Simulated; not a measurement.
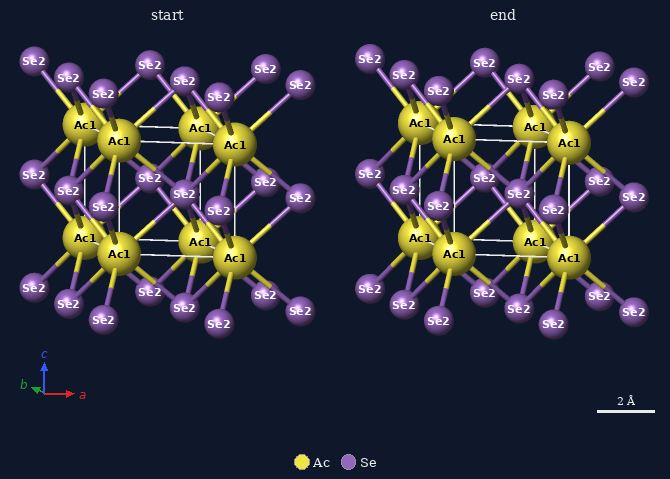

The structure of a crystal of AcSe (built on the WC type) (coarse preliminary run) before (left) and after (right) a relaxation, at one scale.

A ball-and-stick model of the cell of the calculation, seen slightly off an axis.

Case: volume 30.931 Å^3/atom.

The calculation used DFT PBEsol, scalar-relativistic, plane waves, PAW. (plane-wave cutoff 600 eV; k-point mesh 6 × 6 × 4; occupations gaussian; smearing width 0.05 eV; no spin polarisation; cell relaxed at fixed volume; force threshold 0.04 eV/Å; at most 40 steps)

**Describe what moved and what it gained.**

Over 1 accepted move (2 points after the start) the energy falls by 1.6 meV per atom. All forces vanish by symmetry, so only the cell relaxes. The pressure goes from −0.01 to −0.27 GPa. At 1 point the geometry stayed and the basis and grid were re-selected for the new cell (energy shift of less than 0.05 meV per atom at most each time). No atom moves by more than 0.005 Å relative to the cell. The drawn cell changes at constant volume: a = b 4.203 → 4.171 Å (−0.8 %), c 4.045 → 4.107 Å (+1.5 %). Some distances before and after: Ac1–Se2 3.159 → 3.165 Å. The space group stays P-6m2 (No. 187). The run took of the order of 18 core-seconds on a shared host.

Limits of the set-up: the k-point mesh is coarse for a cell with partly filled bands.
